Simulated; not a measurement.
# Geometry relaxation of S

- system: S (Fm-3m, 1 atom in the cell)
- method: DFT, PBE, PAW with the program's default frozen-core files, scalar-relativistic, no spin polarisation

The structure was built on a prototype by a generator; it need not be a known phase. It belongs to a series of runs on one base structure; here: cell relaxed at zero pressure. Figures and captions count atoms from 1; the log counts them from 0 in places.

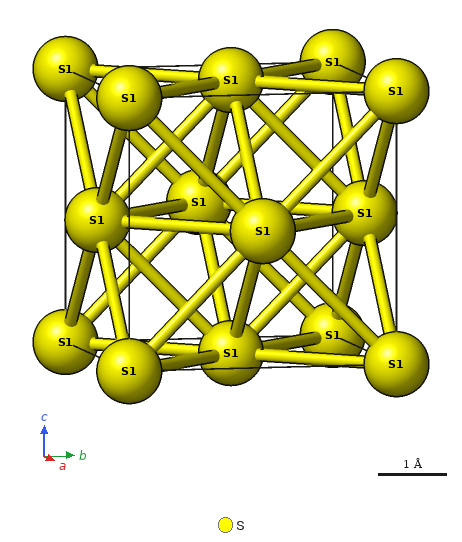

**Figure 1.** The input geometry (ball-and-stick view of the cell 4 times as large as that of the calculation, set on its symmetry axes, seen slightly off an axis; atoms are numbered from 1 in the order of the input). Near neighbours in the crystal (not all of them lie inside the picture): S has 12 S at 2.89 Å.

**Input file**
```yaml
crystal:
  lattice:
    - [0.0, 2.040827551, 2.040827551]
    - [2.040827551, 0.0, 2.040827551]
    - [2.040827551, 2.040827551, 0.0]
  atoms:
    - { symbol: S, position: [0.0, 0.0, 0.0] }
kpoints:
  mp_grid: { grid: [17, 17, 17] }
scf:
  occupations: { method: fermi_dirac, width: 0.1 }
hamiltonian:
  xc: pbe
  pseudopotentials: { kind: paw }
output:
  forces: true
  stress: true
relax:
  f_tol: 0.005
  max_steps: 40
  cell: {}
```

Launch command:
```bash
dft run input.yaml --threads 1 --pin off --max-ram 3584MiB --backend cpu --events-out ev --progress --plain --runs-dir out
```

**What the program printed**
```
Engine: dft, x86_64-unknown-linux-gnu
Pseudopotentials: kind: paw
Pseudopotential: S, paw, valence charge 6, recommended cutoff 420 eV (normal), S.paw
Functional definition: PBE
  parameter kappa = 0.804
  parameter beta = 0.06672455060314922
  exchange = pbe_x(kappa = kappa, mu = beta*pi^2/3)
  correlation = pbe_c(beta = beta)
Crystal: 1 atoms, lattice volume = 17.000 Å³
Basis set: ecut = 420 eV, 331 PW (Γ), exchange–correlation on 40×40×40 points (8 copies of the dense FFT grid, shifted against one another)
Bands: 7, of which v1, the nominal top of the filled ones, is band 3 counted from 1 (2 counted from 0)
Symmetry: 48 space group operations
Space group: Fm-3m (ITA 225), of the structure as read, at distance tolerance 2.6e-5 Å
k-points: 165 of 4913
Non-local potential: S, projectors of the file, l = 0: 2, l = 1: 2, l = 2: 2
PAW form: soft (Blöchl's): semilocal exchange-correlation on the pseudo side does not see the compensation charge
PAW one-centre angular grid: S, 110 points (default); XC on 64 Gauss nodes
Initial density: superposition of atomic densities (neutral atoms: chi_scale 0, normalization atom), corrected by the library's trained network
Initial wavefunctions: pseudopotential atomic-orbital guess
Functional: x = pbe(κ = 0.804, μ = 0.2195149727645171), c = pbe(β = 0.06672455060314922)
SCF iter   1: F=—  HF=-900.777747 eV  |F-HF|=—  |Δ(HF+E_count)|=         —  Δρ=1.36e-3  dr2=1.20e-4  ethr=1.77e-3  ⟨swp⟩=7.5  Hψ=10518  notcnv=0
preconditioner: auto → none  [metal: Δε(μ)=0.013 eV  Ē_g=14.903 eV  σ=0.100 eV  W_gap=0.03  n_scr=0 (ndim 8)  ℏωp=22.1 eV  f_vac=0.000  D(μ)=0.97/eV (n_scr^D=14)]
SCF iter   2: F=—  HF=-900.778095 eV  |F-HF|=—  |Δ(HF+E_count)|=   3.48e-4  Δρ=7.20e-4  dr2=3.71e-5  ethr=2.00e-6  ⟨swp⟩=2.5  Hψ=2968  notcnv=0
SCF iter   3: F=—  HF=-900.778182 eV  |F-HF|=—  |Δ(HF+E_count)|=   8.66e-5  Δρ=1.78e-4  dr2=5.68e-6  ethr=6.19e-7  ⟨swp⟩=2.0  Hψ=1637  notcnv=0
SCF iter   4: F=—  HF=-900.778180 eV  |F-HF|=—  |Δ(HF+E_count)|=   2.05e-6  Δρ=8.02e-5  dr2=1.10e-6  ethr=9.47e-8  ⟨swp⟩=2.0  Hψ=1520  notcnv=0
iter 5 did not close the SCF: its close was put off for the readings that it lacked (scf_convergence_deferred on its scf_iter line)
SCF iter   5: F=-900.778179 eV  HF=-900.778179 eV  |F-HF|=3.14e-9  |Δ(HF+E_count)|=   4.48e-7  Δρ=7.19e-6  dr2=8.56e-9  ethr=1.83e-8  ⟨swp⟩=2.1  Hψ=1626  notcnv=0
SCF iter   6: F=-900.778179 eV  HF=-900.778179 eV  |F-HF|=1.64e-9  |Δ(HF+E_count)|=  4.50e-11  Δρ=3.84e-6  dr2=2.70e-9  ethr=1.43e-10  ⟨swp⟩=1.6  Hψ=3307  notcnv=0
SCF 1 converged in 6 iterations: F = -900.778179 eV  dr2 = 2.70e-9
  greatest PAW one-centre occupation: 0.893 electrons in one spin orbital (limit 2), on the S atom at site 0 (counted from 0), in its partial waves of l = 0
relax step   1: F+E_penalty+E_count = -900.77817920 eV  Δ(F+E_penalty+E_count) = +0.000e0 eV  max|allowed force component| = 0.000e0 eV/Å  Δτ_max = 0.0000 Å  P = -4.490 GPa  Ω = 17.000 Å³  (6 SCF iters, dr2 threshold 1.00e-7 eV, accepted)
Crystal: 1 atoms, lattice volume = 15.782 Å³
Initial density: handed on by an earlier stage of this run
Initial wavefunctions: those handed on with the density
iter 1 solved again at ethr=2.34e-6 eV; its pass at ethr=3.10e-3 eV (dr2=1.41e-4 eV) is discarded
SCF iter   1: F=—  HF=-900.794332 eV  |F-HF|=—  |Δ(HF+E_count)|=         —  Δρ=9.69e-4  dr2=1.54e-4  ethr=2.34e-6  ⟨swp⟩=1.5  Hψ=11342  notcnv=0
preconditioner: auto → none  [metal: Δε(μ)=0.040 eV  Ē_g=15.312 eV  σ=0.100 eV  W_gap=0.10  n_scr=0 (ndim 8)  ℏωp=22.9 eV  f_vac=0.000  D(μ)=0.88/eV (n_scr^D=14)]
SCF iter   2: F=—  HF=-900.794315 eV  |F-HF|=—  |Δ(HF+E_count)|=   1.65e-5  Δρ=3.81e-4  dr2=2.07e-5  ethr=2.34e-6  ⟨swp⟩=2.0  Hψ=1632  notcnv=0
SCF iter   3: F=—  HF=-900.794323 eV  |F-HF|=—  |Δ(HF+E_count)|=   8.34e-6  Δρ=6.96e-5  dr2=4.25e-7  ethr=3.44e-7  ⟨swp⟩=2.1  Hψ=1649  notcnv=0
SCF iter   4: F=-900.794324 eV  HF=-900.794324 eV  |F-HF|=4.43e-10  |Δ(HF+E_count)|=   5.92e-7  Δρ=1.74e-6  dr2=1.54e-10  ethr=1.67e-9  ⟨swp⟩=4.0  Hψ=3132  notcnv=0
SCF 2 converged in 4 iterations: F = -900.794324 eV  dr2 = 1.54e-10
  greatest PAW one-centre occupation: 0.895 electrons in one spin orbital (limit 2), on the S atom at site 0 (counted from 0), in its partial waves of l = 0
relax step   2: F+E_penalty+E_count = -900.79432393 eV  Δ(F+E_penalty+E_count) = -1.614e-2 eV  max|allowed force component| = 0.000e0 eV/Å  Δτ_max = 0.0000 Å  P = +0.595 GPa  Ω = 15.782 Å³  energy of the carried Pulay correction = +6.314e-5 eV  (4 SCF iters, dr2 threshold 1.00e-7 eV, accepted)
Crystal: 1 atoms, lattice volume = 15.916 Å³
iter 1 solved again at ethr=4.94e-8 eV; its pass at ethr=3.10e-3 eV (dr2=2.97e-6 eV) is discarded
SCF iter   1: F=—  HF=-900.794536 eV  |F-HF|=—  |Δ(HF+E_count)|=         —  Δρ=1.19e-4  dr2=2.33e-6  ethr=4.94e-8  ⟨swp⟩=2.0  Hψ=10598  notcnv=0
preconditioner: auto → none  [metal: Δε(μ)=0.033 eV  Ē_g=15.263 eV  σ=0.100 eV  W_gap=0.08  n_scr=0 (ndim 8)  ℏωp=22.8 eV  f_vac=0.000  D(μ)=0.89/eV (n_scr^D=14)]
SCF iter   2: F=—  HF=-900.794535 eV  |F-HF|=—  |Δ(HF+E_count)|=   5.88e-7  Δρ=4.75e-5  dr2=3.21e-7  ethr=3.89e-8  ⟨swp⟩=2.0  Hψ=1630  notcnv=0
SCF iter   3: F=-900.794535 eV  HF=-900.794535 eV  |F-HF|=8.20e-9  |Δ(HF+E_count)|=   1.24e-7  Δρ=8.60e-6  dr2=6.54e-9  ethr=1.67e-9  ⟨swp⟩=4.0  Hψ=3125  notcnv=0
SCF 3 converged in 3 iterations: F = -900.794535 eV  dr2 = 6.54e-9
relax step   3: F+E_penalty+E_count = -900.79453514 eV  Δ(F+E_penalty+E_count) = -2.112e-4 eV  max|allowed force component| = 0.000e0 eV/Å  Δτ_max = 0.0000 Å  P = -0.066 GPa  Ω = 15.916 Å³  energy of the carried Pulay correction = +5.599e-5 eV  (3 SCF iters, dr2 threshold 1.00e-7 eV, accepted)
Crystal: 1 atoms, lattice volume = 15.902 Å³
iter 1 solved again at ethr=4.08e-10 eV; its pass at ethr=3.10e-3 eV (dr2=2.45e-8 eV) is discarded
SCF iter   1: F=—  HF=-900.794539 eV  |F-HF|=—  |Δ(HF+E_count)|=         —  Δρ=1.10e-5  dr2=1.84e-8  ethr=4.08e-10  ⟨swp⟩=2.0  Hψ=10604  notcnv=0
preconditioner: auto → none  [metal: Δε(μ)=0.034 eV  Ē_g=15.268 eV  σ=0.100 eV  W_gap=0.08  n_scr=0 (ndim 8)  ℏωp=22.8 eV  f_vac=0.000  D(μ)=0.89/eV (n_scr^D=14)]
SCF iter   2: F=-900.794539 eV  HF=-900.794539 eV  |F-HF|=1.03e-9  |Δ(HF+E_count)|=   2.56e-7  Δρ=3.33e-6  dr2=1.60e-9  ethr=1.83e-10  ⟨swp⟩=2.0  Hψ=3771  notcnv=0
SCF 4 converged in 2 iterations: F = -900.794539 eV  dr2 = 1.60e-9
relax step   4: F+E_penalty+E_count = -900.79453867 eV  Δ(F+E_penalty+E_count) = -3.529e-6 eV  max|allowed force component| = 0.000e0 eV/Å  Δτ_max = 0.0000 Å  P = -0.001 GPa  Ω = 15.902 Å³  energy of the carried Pulay correction = +5.671e-5 eV  (2 SCF iters, dr2 threshold 1.10e-8 eV, accepted)
Initial wavefunctions: pseudopotential atomic-orbital guess (no wavefunctions were taken with the density)
iter 1 solved again at ethr=5.95e-7 eV; its pass at ethr=3.10e-3 eV (dr2=3.57e-5 eV) is discarded
SCF iter   1: F=—  HF=-900.794493 eV  |F-HF|=—  |Δ(HF+E_count)|=         —  Δρ=2.46e-5  dr2=1.14e-8  ethr=5.95e-7  ⟨swp⟩=2.5  Hψ=13596  notcnv=0
eigensolver tolerance schedule: the retry pair's looser diagonalisation over-reported the residual by 3141.89 of it (diagonalisation noise at 1.52 of the residual, at the tolerance the schedule requests for it); recorded, not acted on — ethr = c·dr2/N_el stays at c = 1.0e-1
SCF iter   2: F=—  HF=-900.794493 eV  |F-HF|=—  |Δ(HF+E_count)|=   4.19e-7  Δρ=1.26e-5  dr2=2.66e-9  ethr=1.89e-10  ⟨swp⟩=2.1  Hψ=1664  notcnv=0
SCF iter   3: F=—  HF=-900.794493 eV  |F-HF|=—  |Δ(HF+E_count)|=   2.07e-8  Δρ=6.79e-7  dr2=1.04e-11  ethr=4.43e-11  ⟨swp⟩=2.0  Hψ=1636  notcnv=0
SCF iter   4: F=-900.794493 eV  HF=-900.794493 eV  |F-HF|=2.27e-13  |Δ(HF+E_count)|=  6.43e-11  Δρ=4.96e-8  dr2=5.89e-14  ethr=1.00e-12  ⟨swp⟩=4.9  Hψ=3516  notcnv=0
SCF 5 converged in 4 iterations: F = -900.794493 eV  dr2 = 5.89e-14
  greatest PAW one-centre occupation: 0.894 electrons in one spin orbital (limit 2), on the S atom at site 0 (counted from 0), in its partial waves of l = 0
relax step   5: F+E_penalty+E_count = -900.79449255 eV  Δ(F+E_penalty+E_count) = +4.612e-5 eV  max|allowed force component| = 0.000e0 eV/Å  Δτ_max = 0.0000 Å  P = -0.003 GPa  Ω = 15.902 Å³  stress off target by 2.63e-3 GPa  SCF on the basis re-selected at this cell (its energy is not comparable with the rows above)  (4 SCF iters)
```

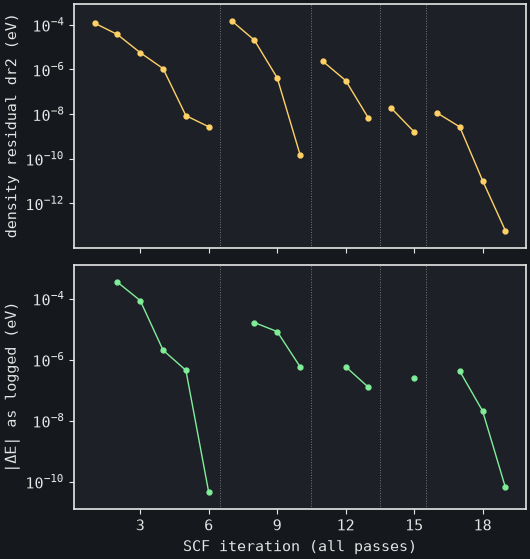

**Figure 2.** Convergence of the self-consistent field: density residual dr2 and size of the energy change against the SCF iteration. The dotted lines part the SCF passes of the relaxation: geometry steps, rejected trials and re-solves on a re-selected basis. The 5 passes take 2 to 6 iterations each, 19 in all.

```
basis re-selected at this cell: Δ(F+E_penalty+E_count) = +4.612e-5 eV, ΔP = -0.002 GPa vs the last step (what re-selecting the basis moved, of the pressure what is left beyond the Pulay correction that the steps carried, after the strain that the cell walked since its last selection, with what the two solves' SCF thresholds leave and, on support functions, any second-order correction that the steps lacked; it is no measure of the basis error at this ecutwfc). This SCF's stress stands 2.63e-3 GPa from its target on what of the cell is left free (relax.cell.stress_tol is 5.00e-2 GPa) and its largest allowed force component is 0.00e0 eV/Å (relax.f_tol is 5.00e-3 eV/Å): within both
SCF converged after 4 iterations
Free energy (F): -900.794493 eV
Harris-Foulkes:  -900.794493 eV  (|F-HF|=2.27e-13)
Internal energy: -900.765681 eV  (E = F + TS)
E sigma→0 (E₀):  -900.780087 eV
Entropy (-TS):   -0.028812 eV (-28.812 meV/atom)
Fermi energy:    8.935277 eV
--- Per-component energies (eV) ---
  E_band       = 15.499009
  E_kinetic    = 103.776344
  E_local      = -53.806662  (includes V_loc(G=0)·N_el)
  E_nonlocal   = 29.453045
  E_hartree    = 13.372577
  E_xc         = -95.809869
  E_vxc        = -85.822378  (∫ρ·V_xc dr)
  E_paw        = -600.052933  (= ΣΔE_a)
  E_vpaw       = -4.846494  (= ΣTr[D̂ρ^β])
  E_aug_tail   = 0.000001  (compensation charges beyond the density's cutoff)
  E_ewald      = -297.698183
  E_smearing   = -0.028812  (= −TS)
  E_closure    = 0.000000  (closes the sum)
  Σ components = -900.794493   (vs F -900.794493, Δ=0.00e0)
--- Forces (eV/Å), atoms counted from 1 ---
  atom   1  S      0.00000000     0.00000000    -0.00000000
  max |Σ_I F_I| component: 1.44e-32 eV/Å
--- Stress (GPa, compression-positive) ---
       -0.002630       0.000000       0.000000
        0.000000      -0.002630       0.000000
       -0.000000      -0.000000      -0.002630
  P = ⅓ Tr σ = -0.0026 GPa (-0.026 kbar)
--- Relaxed structure (4 steps of the walk, 4 accepted, 1 SCFs on fresh bases) ---
  F+E_penalty+E_count = -900.79449255 eV   max|allowed force component| = 0.000e0 eV/Å   (the final SCF, on the basis selected at the relaxed cell)
  cell:  # Å, volume = 15.9024 Å³
    - [-1.528611609868677e-33, 1.9959258372104791, 1.9959258372104791]
    - [1.9959258372104791, -3.566760423026913e-34, 1.9959258372104791]
    - [1.9959258372104791, 1.9959258372104791, 5.095372032895585e-35]
  atoms:
    - { symbol: S, position: [0.0, 0.0, 0.0] }
```

**Trajectory as extended XYZ (Å, eV, eV/Å), 5 frames, from step=1 to step=5**
```
1
Lattice="0.0000 2.0408 2.0408 2.0408 0.0000 2.0408 2.0408 2.0408 0.0000" Properties=species:S:1:pos:R:3:forces:R:3 step=1 energy=-900.77818 pressure_GPa=-4.49
S     0.0000    0.0000    0.0000    0.0000   0.0000   0.0000
1
Lattice="0.0000 1.9909 1.9909 1.9909 0.0000 1.9909 1.9909 1.9909 0.0000" Properties=species:S:1:pos:R:3:forces:R:3 step=2 energy=-900.79432 pressure_GPa=0.60
S     0.0000    0.0000    0.0000    0.0000   0.0000   0.0000
1
Lattice="0.0000 1.9965 1.9965 1.9965 0.0000 1.9965 1.9965 1.9965 0.0000" Properties=species:S:1:pos:R:3:forces:R:3 step=3 energy=-900.79453 pressure_GPa=-0.07
S     0.0000    0.0000    0.0000    0.0000   0.0000   0.0000
1
Lattice="0.0000 1.9959 1.9959 1.9959 0.0000 1.9959 1.9959 1.9959 0.0000" Properties=species:S:1:pos:R:3:forces:R:3 step=4 energy=-900.79454 pressure_GPa=-0.00
S     0.0000    0.0000    0.0000    0.0000   0.0000   0.0000
1
Lattice="0.0000 1.9959 1.9959 1.9959 0.0000 1.9959 1.9959 1.9959 0.0000" Properties=species:S:1:pos:R:3:forces:R:3 step=5 energy=-900.79449 pressure_GPa=-0.00
S     0.0000    0.0000    0.0000    0.0000   0.0000   0.0000
```

**Results in brief**

```json
{"quantity": "outcome", "value": "converged"}
{"quantity": "space group (tolerance 0.01 Å)", "value": "Fm-3m (225)"}
{"quantity": "electrons treated", "value": "6"}
{"quantity": "free energy", "value": "−900.7945 eV"}
{"quantity": "Fermi energy", "value": "8.935 eV"}
{"quantity": "pressure", "value": "0.00 GPa"}
{"quantity": "final volume", "value": "15.90 Å³"}
{"quantity": "largest force (length of the vector) at the end", "value": "under 0.001 eV/Å"}
{"quantity": "final cell", "value": "a = 2.823 Å, b = 2.823 Å, c = 2.823 Å, α = 60.00°, β = 60.00°, γ = 60.00°"}
{"quantity": "hardware", "value": "1 thread of AMD EPYC (Zen 3), 32 GiB of memory available, shared host"}
{"quantity": "wall time", "value": "4.7 s"}
{"quantity": "peak memory", "value": "0.34 GiB"}
```
